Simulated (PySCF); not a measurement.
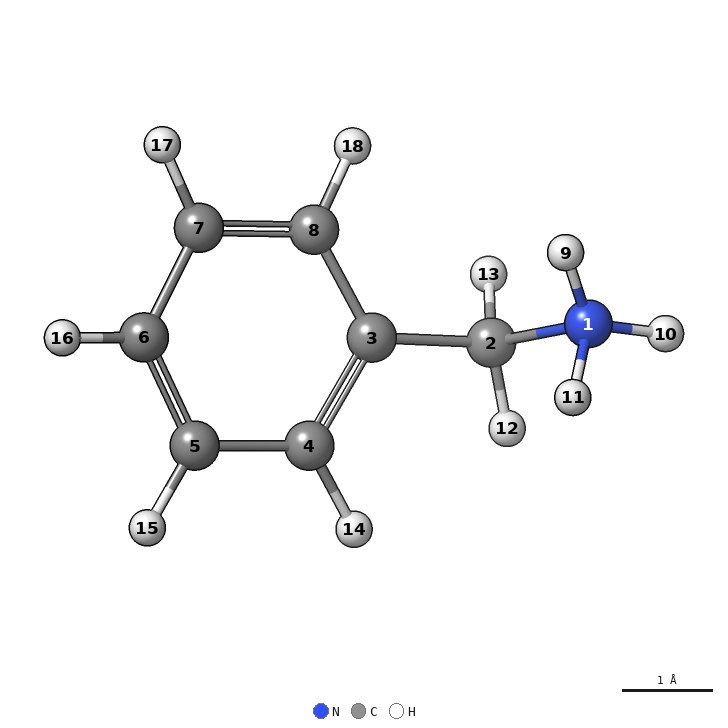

Atoms carry their numbers in the input. The species has charge +1 and is a spin singlet. Geometry: a frame of a GFN2-xTB molecular-dynamics simulation, not a minimum.

### How are the neighbours of atom 6 arranged?

C6 has 3 neighbours (C5 at 1.37, C7 at 1.41, H16 at 1.03 Å); the arrangement is trigonal planar.

### How are the neighbours of atom 5 arranged?

C5 has 3 neighbours (C4 at 1.42, C6 at 1.37, H15 at 1.08 Å); the arrangement is trigonal planar.

### What is the geometry at C3?

C3 has 3 neighbours (C2 at 1.51, C4 at 1.42, C8 at 1.39 Å); the arrangement is trigonal planar.

### How are the neighbours of atom 2 arranged?

C2 has 4 neighbours (N1 at 1.51, C3 at 1.51, H12 at 1.02, H13 at 1.07 Å); the arrangement is tetrahedral.

### What is the dihedral angle C8–C3–C4–C5?

5° in size, that is syn (eclipsed).

The PBE0/pcSseg-1 NMR shielding run behind this (18 atoms in its input) took 37 s of wall time on one thread of Intel Xeon Platinum 8259CL, with a peak memory of 0.85 GiB. The host was shared with other jobs, which can slow a run.
